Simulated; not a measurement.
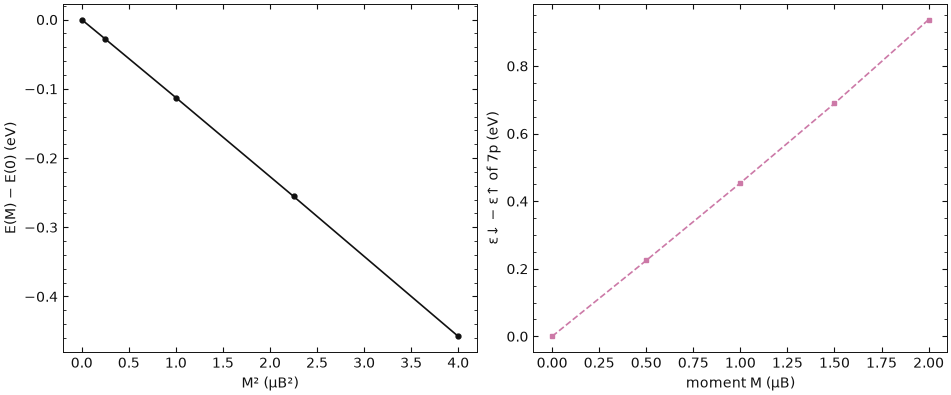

For Fl in [Rn] 5f14 6d10 7s2 7p2, the spin moment of the 7p shell is fixed at a series of values. The calculation used the in-house radial solver at this level: scalar-relativistic Kohn-Sham, LDA (Slater exchange, Perdew-Wang correlation), spin-polarised, spherical densities, point nucleus. The plot shows the energy and the exchange splitting.

**Describe both curves.**

The energy falls with the moment, to −0.458 eV at M = 2 μB, the largest moment run, in line with Hund's first rule (at fractional spins the functional's fractional-spin error adds to the fall). A fit E = −I M²/4 gives an exchange integral I of about 0.46 eV, and the exchange splitting grows nearly in proportion to M, to 0.937 eV (0.47 eV per μB).

Run times: 5 timed runs behind this took 0.42 to 0.43 s of wall time each (median 0.42 s), on one thread (processor not recorded).
